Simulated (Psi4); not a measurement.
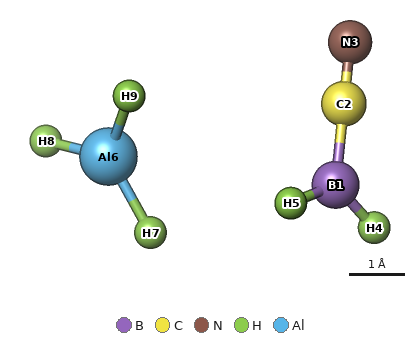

**Figure 1.** The input geometry (ball-and-stick view, seen on its broad side; atoms are numbered from 1 in the order of the input). Sticks mark near contacts.

**Run report: CH$_{5}$AlBN, interaction calculation (part 1 of 2)**

System: CH$_{5}$AlBN, SMILES BC#N.[AlH3].
Method: SAPT0/6-31+G*, RHF (Psi4 1.11).

## What the program printed
```
Psi4 1.11 release

   => Loading Basis Set <=

    Name: 6-31+G*
    Role: ORBITAL
    Keyword: BASIS

   => Loading Basis Set <=

    Name: 6-31+G*
    Role: ORBITAL
    Keyword: BASIS

  //>>>>>>>>>>>>>>>>>>>>>>>>>>>>>>>>>>>//
  //              Dimer HF             //
  //<<<<<<<<<<<<<<<<<<<<<<<<<<<<<<<<<<<//

   => Loading Basis Set <=

    Name: 6-31+G*
    Role: ORBITAL
    Keyword: BASIS

         ---------------------------------------------------------
                                   SCF
                              RHF Reference
                        1 Threads,   1525 MiB Core
         ---------------------------------------------------------

  ==> Geometry <==

    Molecular point group: c1
    Full point group: C1

    Geometry (in Angstrom), charge = 0, multiplicity = 1:

       Center              X                  Y                   Z               Mass
    ------------   -----------------  -----------------  -----------------  -----------------
         B           -0.229160000000     0.456020000000    -0.333640000000    11.009305360000
         C            0.342740000000    -0.681980000000     0.498960000000    12.000000000000
         N            0.776540000000    -1.544880000000     1.130460000000    14.003074004430
         H           -0.754260000000     0.202120000000    -1.369340000000     1.007825032230
         H           -0.135860000000     1.568720000000     0.073560000000     1.007825032230
         AL           3.394550000000     2.489790000000     0.296840000000    26.981538530000
         H            2.321070000000     2.834520000000    -0.818290000000     1.007825032230
         H            4.938970000000     2.487960000000    -0.062840000000     1.007825032230
         H            2.923490000000     2.145680000000     1.771500000000     1.007825032230

  Running in c1 symmetry.

  Rotational constants: A =      0.20479  B =      0.03109  C =      0.02731 [cm^-1]
  Rotational constants: A =   6139.31942  B =    932.12539  C =    818.87716 [MHz]
  Nuclear repulsion =   97.402599167418131

  Charge       = 0
  Multiplicity = 1
  Electrons    = 36
  Nalpha       = 18
  Nbeta        = 18

  ==> Algorithm <==

  SCF Algorithm Type is DF.
  DIIS enabled.
  MOM disabled.
  Fractional occupation disabled.
  Guess Type is SAD.
  Energy threshold   = 1.00e-08
  Density threshold  = 1.00e-08
  Integral threshold = 1.00e-12

  ==> Primary Basis <==

  Basis Set: 6-31+G*
    Blend: 6-31+G*
    Number of shells: 44
    Number of basis functions: 90
    Number of Cartesian functions: 90
    Spherical Harmonics?: false
    Max angular momentum: 2

   => Loading Basis Set <=

    Name: (6-31+G* AUX)
    Role: JKFIT
    Keyword: DF_BASIS_SCF

  ==> Integral Setup <==

  DFHelper Memory: AOs need 0.038 GiB; user supplied 1.118 GiB.
  SCF_SUBTYPE=INCORE selected. In-core MEM_DF algorithm will be used.
  Using in-core AOs.

  ==> MemDFJK: Density-Fitted J/K Matrices <==

    J tasked:                   Yes
    K tasked:                   Yes
    wK tasked:                   No
    Memory [MiB]:              1144
    Algorithm:                 Core
    Schwarz Cutoff:           1E-12
    Mask sparsity (%):       3.7037
    Fitting Condition:        1E-10

   => Auxiliary Basis Set <=

  Basis Set: (6-31+G* AUX)
    Blend: HEAVY-AUG-CC-PVDZ-JKFIT
    Number of shells: 169
    Number of basis functions: 578
    Number of Cartesian functions: 578
    Spherical Harmonics?: false
    Max angular momentum: 3

  Minimum eigenvalue in the overlap matrix is 6.1901675620E-04.
  Reciprocal condition number of the overlap matrix is 7.6251769013E-05.
    Using symmetric orthogonalization.

  ==> Pre-Iterations <==

  SCF Guess: Superposition of Atomic Densities via on-the-fly atomic UHF (no occupation information).

   -------------------------
    Irrep   Nso     Nmo
   -------------------------
     A         90      90
   -------------------------
    Total      90      90
   -------------------------

  ==> Iterations <==

                           Total Energy        Delta E     RMS |[F,P]|

   @DF-RHF iter SAD:  -359.81177165112712   -3.59812e+02   0.00000e+00
   @DF-RHF iter   1:  -361.71404082966211   -1.90227e+00   3.05241e-03 ADIIS/DIIS
   @DF-RHF iter   2:  -361.74571824968683   -3.16774e-02   2.24574e-03 ADIIS/DIIS
   @DF-RHF iter   3:  -361.76338805338833   -1.76698e-02   4.45337e-04 ADIIS/DIIS
   @DF-RHF iter   4:  -361.76455557011968   -1.16752e-03   1.26905e-04 ADIIS/DIIS
   @DF-RHF iter   5:  -361.76466389777482   -1.08328e-04   2.22605e-05 DIIS
   @DF-RHF iter   6:  -361.76467020537763   -6.30760e-06   8.72022e-06 DIIS
   @DF-RHF iter   7:  -361.76467165542283   -1.45005e-06   4.43562e-06 DIIS
   @DF-RHF iter   8:  -361.76467227796968   -6.22547e-07   1.43597e-06 DIIS
   @DF-RHF iter   9:  -361.76467233762321   -5.96535e-08   2.75339e-07 DIIS
   @DF-RHF iter  10:  -361.76467233862860   -1.00539e-09   6.21427e-08 DIIS
   @DF-RHF iter  11:  -361.76467233866265   -3.40492e-11   1.00840e-08 DIIS
   @DF-RHF iter  12:  -361.76467233866396   -1.30740e-12   2.36109e-09 DIIS
  Energy and wave function converged.

  ==> Post-Iterations <==

    Orbital Energies [Eh]
    ---------------------

    Doubly Occupied:

       1A    -58.476450     2A    -15.615065     3A    -11.278804
       4A     -7.669510     5A     -4.899840     6A     -3.215168
       7A     -3.211664     8A     -3.211583     9A     -1.241277
      10A     -0.833920    11A     -0.630667    12A     -0.578297
      13A     -0.567776    14A     -0.565923    15A     -0.496676
      16A     -0.476844    17A     -0.438440    18A     -0.434996

    Virtual:

      19A      0.004619    20A      0.024763    21A      0.052976
      22A      0.071859    23A      0.074425    24A      0.078904
      25A      0.088323    26A      0.101204    27A      0.110276
      28A      0.126931    29A      0.130311    30A      0.144719
      31A      0.156377    32A      0.182244    33A      0.194877
      34A      0.201217    35A      0.219419    36A      0.227628
      37A      0.249867    38A      0.262945    39A      0.305052
      40A      0.306519    41A      0.327603    42A      0.340740
      43A      0.391435    44A      0.425187    45A      0.429477
      46A      0.437643    47A      0.449500    48A      0.470841
      49A      0.578294    50A      0.642937    51A      0.657339
      52A      0.697904    53A      0.736465    54A      0.764869
      55A      0.798953    56A      0.807308    57A      0.893809
      58A      0.921513    59A      0.987021    60A      1.009633
      61A      1.126234    62A      1.170143    63A      1.207855
      64A      1.224551    65A      1.231516    66A      1.246538
      67A      1.254138    68A      1.357184    69A      1.368551
      70A      1.430772    71A      1.440819    72A      1.455583
      73A      1.728688    74A      1.788995    75A      1.790950
      76A      1.802723    77A      1.937198    78A      2.068913
      79A      2.138341    80A      2.197506    81A      2.267516
      82A      2.296190    83A      2.355326    84A      3.032186
      85A      3.074748    86A      3.138200    87A      3.572916
      88A      3.849117    89A      4.536186    90A      4.847149

    Final Occupation by Irrep:
              A
    DOCC [    18 ]
    NA   [    18 ]
    NB   [    18 ]

  @DF-RHF Final Energy:  -361.76467233866396

   => Energetics <=

    Nuclear Repulsion Energy =             97.4025991674181313
    One-Electron Energy =                -690.6487462051159127
    Two-Electron Energy =                 231.4814746990338676
    Total Energy =                       -361.7646723386639565

Computation Completed

Properties will be evaluated at   0.000000,   0.000000,   0.000000 [a0]

Properties computed using the SCF density matrix

 Multipole Moments:

 ------------------------------------------------------------------------------------
     Multipole            Electronic (a.u.)      Nuclear  (a.u.)        Total (a.u.)
 ------------------------------------------------------------------------------------

 L = 1.  Multiply by 2.5417464519 to convert [e a0] to [Debye]
 Dipole X            :       -113.3857126          112.9470030           -0.4387096
 Dipole Y            :        -53.8257252           54.7648867            0.9391615
 Dipole Z            :        -24.6175268           23.9849520           -0.6325748
 Magnitude           :                                                    1.2143482

 ------------------------------------------------------------------------------------

	total time  =          1 seconds =       0.02 minutes

  //>>>>>>>>>>>>>>>>>>>>>>>>>>>>>>>>>>>//
  //            Monomer A HF           //
  //<<<<<<<<<<<<<<<<<<<<<<<<<<<<<<<<<<<//

  ==> Geometry <==

    Molecular point group: c1
    Full point group: C1

    Geometry (in Angstrom), charge = 0, multiplicity = 1:

       Center              X                  Y                   Z               Mass
    ------------   -----------------  -----------------  -----------------  -----------------
         B           -0.229160000000     0.456020000000    -0.333640000000    11.009305360000
         C            0.342740000000    -0.681980000000     0.498960000000    12.000000000000
         N            0.776540000000    -1.544880000000     1.130460000000    14.003074004430
         H           -0.754260000000     0.202120000000    -1.369340000000     1.007825032230
         H           -0.135860000000     1.568720000000     0.073560000000     1.007825032230
      Gh(AL)          3.394550000000     2.489790000000     0.296840000000    26.981538530000
      Gh(H)           2.321070000000     2.834520000000    -0.818290000000     1.007825032230
      Gh(H)           4.938970000000     2.487960000000    -0.062840000000     1.007825032230
      Gh(H)           2.923490000000     2.145680000000     1.771500000000     1.007825032230

  Running in c1 symmetry.

  Rotational constants: A =      0.20479  B =      0.03109  C =      0.02731 [cm^-1]
  Rotational constants: A =   6139.31942  B =    932.12539  C =    818.87716 [MHz]
  Nuclear repulsion =   46.207232349375985

  Charge       = 0
  Multiplicity = 1
  Electrons    = 20
  Nalpha       = 10
  Nbeta        = 10

  ==> Iterations <==

                           Total Energy        Delta E     RMS |[F,P]|

   @DF-RHF iter SAD:  -116.82723215998777   -1.16827e+02   0.00000e+00
   @DF-RHF iter   1:  -118.10215914385502   -1.27493e+00   2.99587e-03 ADIIS/DIIS
   @DF-RHF iter   2:  -118.12906436730324   -2.69052e-02   2.26170e-03 ADIIS/DIIS
   @DF-RHF iter   3:  -118.14685616588096   -1.77918e-02   4.02666e-04 ADIIS/DIIS
   @DF-RHF iter   4:  -118.14779676453568   -9.40599e-04   1.22623e-04 ADIIS/DIIS
   @DF-RHF iter   5:  -118.14789632043292   -9.95559e-05   2.15089e-05 DIIS
   @DF-RHF iter   6:  -118.14790203942954   -5.71900e-06   8.31723e-06 DIIS
   @DF-RHF iter   7:  -118.14790336101694   -1.32159e-06   4.20872e-06 DIIS
   @DF-RHF iter   8:  -118.14790392756629   -5.66549e-07   1.33438e-06 DIIS
   @DF-RHF iter   9:  -118.14790397749596   -4.99297e-08   2.58567e-07 DIIS
   @DF-RHF iter  10:  -118.14790397832796   -8.32003e-10   5.78977e-08 DIIS
   @DF-RHF iter  11:  -118.14790397835492   -2.69580e-11   8.09845e-09 DIIS
  Energy and wave function converged.

  ==> Post-Iterations <==

    Final Occupation by Irrep:
              A
    DOCC [    10 ]
    NA   [    10 ]
    NB   [    10 ]

  @DF-RHF Final Energy:  -118.14790397835492

   => Energetics <=

    Nuclear Repulsion Energy =             46.2072323493759853
    One-Electron Energy =                -249.9740047797085936
    Two-Electron Energy =                  85.6188684519776757
    Total Energy =                       -118.1479039783549183

Computation Completed

Properties will be evaluated at   0.000000,   0.000000,   0.000000 [a0]

Properties computed using the SCF density matrix

 Multipole Moments:

 ------------------------------------------------------------------------------------
     Multipole            Electronic (a.u.)      Nuclear  (a.u.)        Total (a.u.)
 ------------------------------------------------------------------------------------

 L = 1.  Multiply by 2.5417464519 to convert [e a0] to [Debye]
 Dipole X            :        -10.7700257           10.3109127           -0.4591131
 Dipole Y            :         21.4281921          -20.5131661            0.9150260
 Dipole Z            :        -15.6781809           15.0100946           -0.6680863
 Magnitude           :                                                    1.2224552

 ------------------------------------------------------------------------------------
```

Time and hardware: the Psi4 run behind this (9 atoms in its input) took 5.4 s (wall time) on one thread of AMD EPYC 7B13 (Zen 3). The host was shared, so the time is rough.
